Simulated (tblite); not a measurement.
**Energy and gradient calculation of GaF4 (charge −1)**

GaF4, charge −1, multiplicity 3, computed with GFN1-xTB, R-SCC (tblite 0.8.0).

The geometry is that of the parent species in another charge or spin state. The geometry comes from this level: GFN2-xTB.

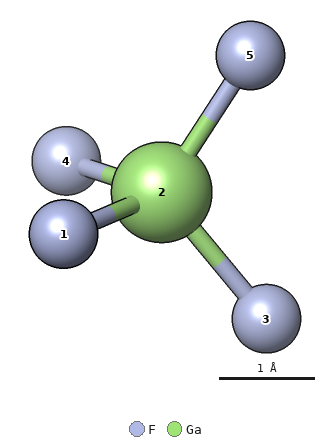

*The structure as given in the input (ball-and-stick view, seen at a tilt; atoms are numbered from 1 in the order of the input). Sticks mark near contacts.*

The input (calc.py):
```python
import json
import numpy as np
from tblite.interface import Calculator

symbols = ["F", "Ga", "F", "F", "F"]
numbers = np.array([9, 31, 9, 9, 9])
positions = np.array([
    [-0.602300, 0.055290, 1.657660],
    [-0.000050, -0.000060, 0.000080],
    [1.382390, -1.093380, -0.088780],
    [-1.280200, -0.578350, -1.068210],
    [0.500160, 1.616510, -0.500750],
]) / 0.5291772

calc = Calculator("GFN1-xTB", numbers, positions, charge=-1, uhf=2)
calc.set("verbosity", 0)
calc.set("accuracy", 0.1)
wfn = calc.singlepoint()

print(f"Total energy: {wfn.get('energy') * 27.211386:.8f} eV")
eps = np.atleast_2d(wfn.get("orbital-energies")) * 27.211386
occ = np.atleast_2d(wfn.get("orbital-occupations"))
filled = occ.sum(axis=0) if eps.shape[0] == 1 else occ[0]
homo = np.nonzero(filled > 0.5)[0].max()
print(f"HOMO {eps[0, homo]:.4f} eV")
if homo + 1 < eps.shape[1]:
    print(f"LUMO {eps[0, homo + 1]:.4f} eV, gap {eps[0, homo + 1] - eps[0, homo]:.4f} eV")
mu = wfn.get("dipole") * 2.541746
print(f"dipole: {np.linalg.norm(mu):.4f} D, components " + " ".join(f"{c:.4f}" for c in mu))
q = wfn.get("charges")
g = wfn.get("gradient")
print("atom     charge      dE/dx        dE/dy        dE/dz   (Eh/bohr)")
for i, s in enumerate(symbols):
    print(f"{s:<2}{i + 1:<3} {q[i]:9.4f} {g[i, 0]:12.7f} {g[i, 1]:12.7f} {g[i, 2]:12.7f}")
print(f"gradient norm {np.linalg.norm(g):.6f} Eh/bohr")
out = {k: np.asarray(wfn.get(k)).tolist() for k in ("energy", "gradient", "charges", "dipole", "orbital-energies", "orbital-occupations")}
out.update(symbols=symbols, positions=(positions * 0.529177210903).tolist())
json.dump(out, open("results.json", "w"))
```

Launch command:
```bash
python calc.py
```

The program's output:
```
Total energy: -600.70593359 eV
HOMO -0.4635 eV
LUMO 5.1092 eV, gap 5.5727 eV
dipole: 0.0011 D, components -0.0003 0.0000 0.0011
atom     charge      dE/dx        dE/dy        dE/dz   (Eh/bohr)
F 1     -0.3386    0.0280970   -0.0025846   -0.0773299
Ga2      0.3544   -0.0000163    0.0000163    0.0000674
F 3     -0.3386   -0.0644467    0.0509624    0.0041349
F 4     -0.3386    0.0596810    0.0269548    0.0497918
F 5     -0.3386   -0.0233151   -0.0753489    0.0233358
gradient norm 0.164551 Eh/bohr
```

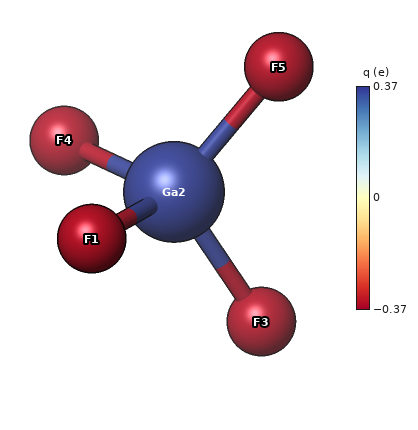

*Mulliken charges, as the colour of each atom (ball-and-stick view, seen at a tilt; atoms are numbered from 1 in the order of the input).*

By element: F −0.34 and Ga +0.35 e.

Results in brief:

```json
{"quantity": "outcome", "value": "converged"}
{"quantity": "total energy", "value": "−22.075536 hartree"}
{"quantity": "basis functions", "value": "25"}
{"quantity": "largest force", "value": "4.233 eV/Å"}
{"quantity": "hardware", "value": "1 thread of Intel Xeon @ 2.50GHz (Skylake/Cascade Lake), 189 GiB of memory available, shared host"}
{"quantity": "peak memory", "value": "0.067 GiB"}
```

Remarks:

The record of the run, not the program, notes: no spin polarisation.

The tblite run behind this (5 atoms in its input) took 0.3 s of wall time on one thread of Intel Xeon at 2.5 GHz (Skylake/Cascade Lake). The machine was shared, so the time is rough.
